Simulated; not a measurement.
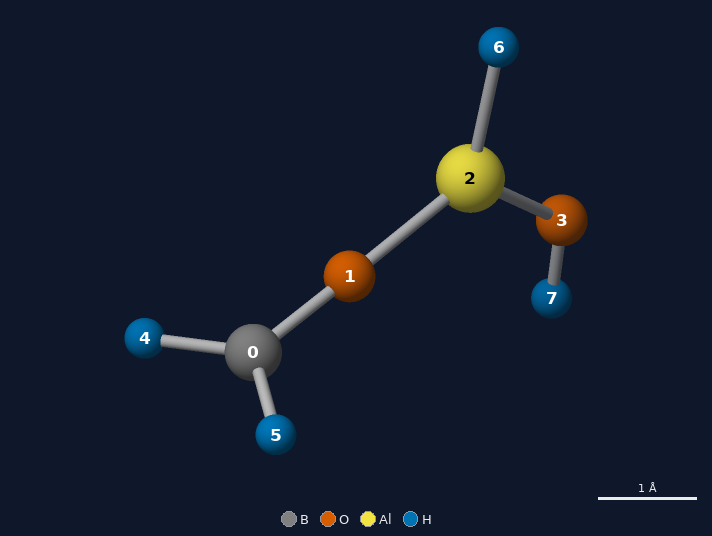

The picture shows the input geometry. Atoms are numbered from 0, in the order of the input.

Input file:

```yaml
crystal:
  periodic: [false, false, false]
  atoms:
    - {symbol: B, position_ang: [-0.400665, 1.755470, -0.150053]}
    - {symbol: O, position_ang: [0.086412, 0.514958, -0.125889]}
    - {symbol: Al, position_ang: [0.727518, -1.041662, -0.108360]}
    - {symbol: O, position_ang: [-0.184440, -2.334386, 0.471471]}
    - {symbol: H, position_ang: [-0.996253, 2.142191, -1.123289]}
    - {symbol: H, position_ang: [-0.242948, 2.475468, 0.802935]}
    - {symbol: H, position_ang: [2.178235, -1.295157, -0.632304]}
    - {symbol: H, position_ang: [-1.075659, -2.273882, 0.809789]}
basis:
  gaussian: {orbitals: "6-31G*"}
hamiltonian: {xc: {name: PBE}, dispersion: d3bj}
md: {timestep: 1 fs, n_steps: 30, ensemble: nve, temperature: 700, initial_velocities: maxwell_boltzmann, seed: 508}
```

It was started with:

```sh
dft run in.yaml --threads 2 --pin off --events-out ev --progress --plain --max-ram 4352MiB
```

Output (its end):

```
mean field -11425.24775642 eV, -419.8701107374 hartree, gradient 1.8e-5 eV, S^2 0.000000; 1 other end points of the search recorded, 0 dependent functions left out
the calculation of the forces begins
reference -11425.24780239 eV, -419.8701124268 hartree; 19, 19 occupied and 53, 53 virtual orbitals, 799 factors
md step    30: t =    30.00 fs  T =   243.9 K  F+E_penalty+E_count = -11425.34967256 eV  E_kin = 0.189168 eV  conserved = -11425.16050463 eV  (27 SCF iters, 3 dispersion substeps)
Total energy: -11425.34971852 eV, -419.8738577756 hartree
Atom 0 at    -0.443317     1.853702    -0.122581 Å, force     0.514347     0.315972     1.770773 eV/Å
Atom 1 at     0.099288     0.629284    -0.210758 Å, force     0.456271    -2.307879    -0.242930 eV/Å
Atom 2 at     0.732830    -1.109141    -0.114705 Å, force     0.349872     2.363638    -0.077337 eV/Å
Atom 3 at    -0.180987    -2.420066     0.516199 Å, force    -1.798172     0.220812     0.539440 eV/Å
Atom 4 at    -0.891267     2.483453    -1.027960 Å, force    -0.206017    -0.051862    -0.646810 eV/Å
Atom 5 at    -0.413235     2.407148     1.016933 Å, force    -0.103776    -0.363283    -0.771284 eV/Å
Atom 6 at     2.364822    -1.220541    -0.476955 Å, force    -1.151098    -0.107810     0.172792 eV/Å
Atom 7 at    -1.140924    -2.323349     0.857465 Å, force     1.938573    -0.069588    -0.744644 eV/Å
Dipole moment:    -0.189605    -0.349178     0.009084 e Å
```

The run converged.

The calculation behind this (8 atoms in its input) took 54 s (wall time) on 2 threads of Intel Xeon Platinum 8259CL. The host was shared with other jobs. The program was a development build.
